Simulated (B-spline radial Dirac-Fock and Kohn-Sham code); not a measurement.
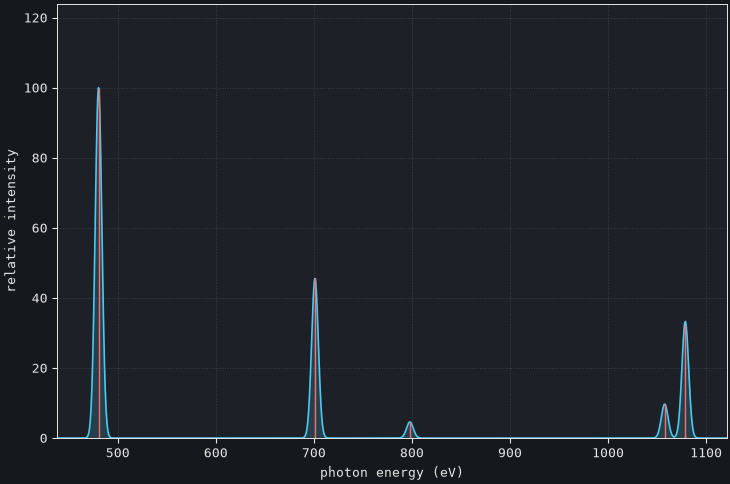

X-ray emission lines that fill an N4 (4d3/2) hole, broadened by a Gaussian of 8.1 eV full width. Multiplet splitting by the open shell is left out. System: Fm⁷⁺, configuration [Rn] 5f7. Computed with a B-spline radial atomic code: independent-particle rates on relativistic LDA orbitals of the hole state (multipoles to L = 3), energies from Dirac–Fock ΔSCF. Widths ruled by Coster–Kronig decay come out up to twice the measured ones in this model.

> How far apart are N4-N6 and N4-O2, and what is their intensity ratio?

221 eV apart, with N4-O2 at 0.46 of the intensity of N4-N6.

> Which line is the strongest, where is it and what share of the photons does it carry?

N4-N6 at 480.3 eV, 51.8 % of the radiative decays.

> What are the natural width, lifetime and fluorescence yield of the N4 hole?

Width 5.39 eV, lifetime 0.122 fs, fluorescence yield 0.00136.
